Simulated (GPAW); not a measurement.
# Deformation density of ScCd

ScCd, cubic, space group Pm3̄m (No. 221); a = 3.537 Å. The map shows the electron density less that of free, spherical, neutral atoms set at the same places, in a plane through a Cd atom and its nearest Sc neighbour. It comes from a density by PBE in GPAW (a 450 eV cutoff and 7 × 7 × 7 k-points). The geometry is the one relaxed with PBE. Orange marks more electrons than in the free atoms, purple fewer; grey discs hide the 0.65 Å about each nucleus in or near the plane.

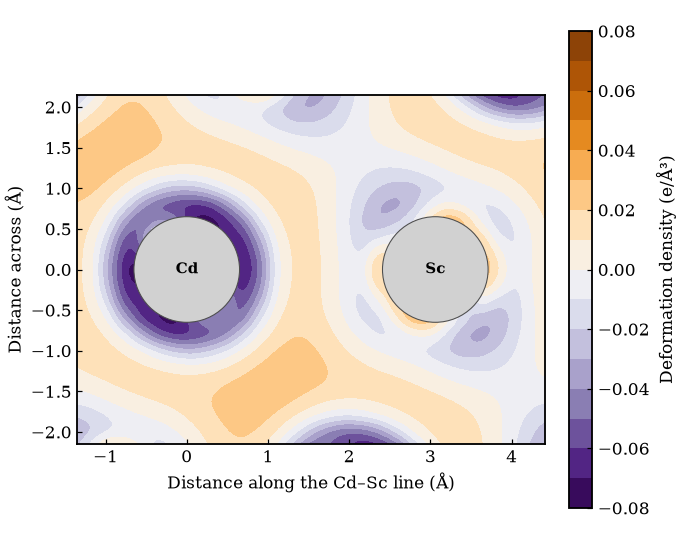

Cd and Sc are 3.06 Å apart. Halfway between them the deformation density is 0.014 e/Å³. There is no strong ridge between the nuclei, as is usual for metals, whose bonding electrons are spread over the whole crystal. Counted over the region closer to an atom than to any other, the charges are Cd −0.02 e and Sc +0.02 e (positive where electrons were lost). In the whole cell, more than half an ångström from the nuclei, the deformation density runs from −0.087 to 0.037 e/Å³. The structure is taken as given: this run doesn't tell whether it is the form that the compound takes at room conditions.

Unless a measurement is named, the values are calculated.

Cost of the run (GPAW, SCF and density, PBE, ScCd, 2 atoms, k-mesh 7×7×7, cutoff 450 eV): 9 s of wall time on 4 MPI ranks of Arm Neoverse N1, shared host.
